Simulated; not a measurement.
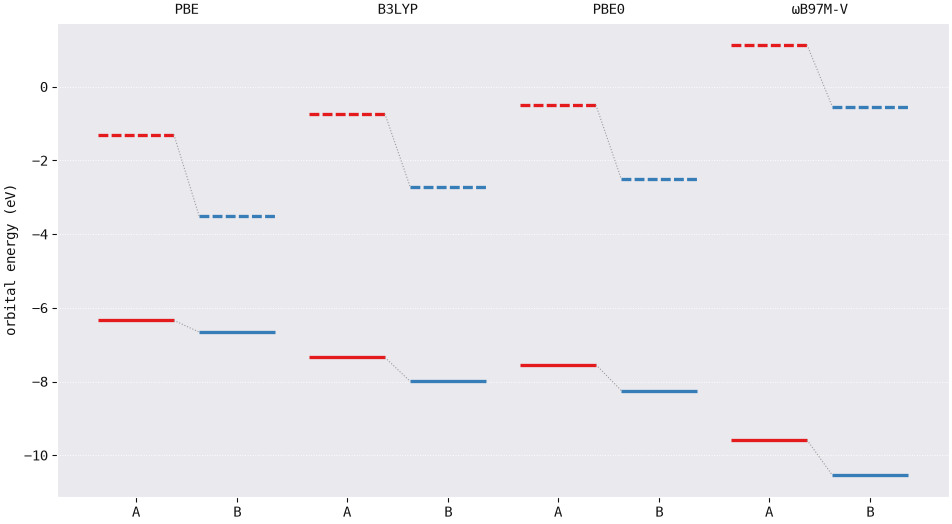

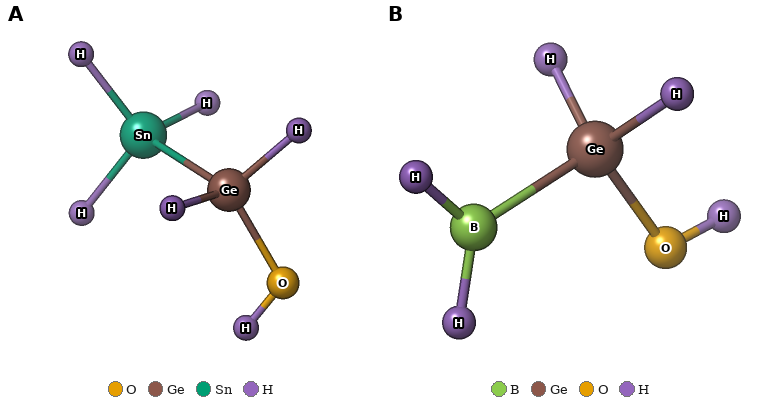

One change: A, SnGeH₆O (SMILES [OH][GeH2][SnH3]), becomes B, BGeH₅O (SMILES [BH2][GeH2][OH]). SnH₃ on Ge is replaced by BH₂. HOMO (solid) and LUMO (dashed) computed in def2-TZVPP at PBE0-D4/def2-TZVP geometries, both minima by their frequencies, gas phase. Empty levels above zero depend strongly on the basis.

### What does the change do to HOMO and LUMO?

PBE: the HOMO falls by 0.32 eV, the LUMO falls by 2.22 eV, and the separation goes from 5.04 to 3.14 eV. B3LYP: the HOMO falls by 0.65 eV, the LUMO falls by 1.99 eV, and the separation goes from 6.61 to 5.27 eV. PBE0: the HOMO falls by 0.70 eV, the LUMO falls by 2.00 eV, and the separation goes from 7.04 to 5.74 eV. ωB97M-V: the HOMO falls by 0.96 eV, the LUMO falls by 1.68 eV, and the separation goes from 10.72 to 10.00 eV.

### Do the functionals agree on the effect?

They agree on the direction for both levels; the HOMO shift lies between −0.96 and −0.32 eV and the LUMO shift between −2.22 and −1.68 eV, while the separations themselves differ by up to 6.9 eV between functionals.

Known limits of this run: core potentials past krypton; spin-orbit coupling is left out, and with Sn it can shift these values.
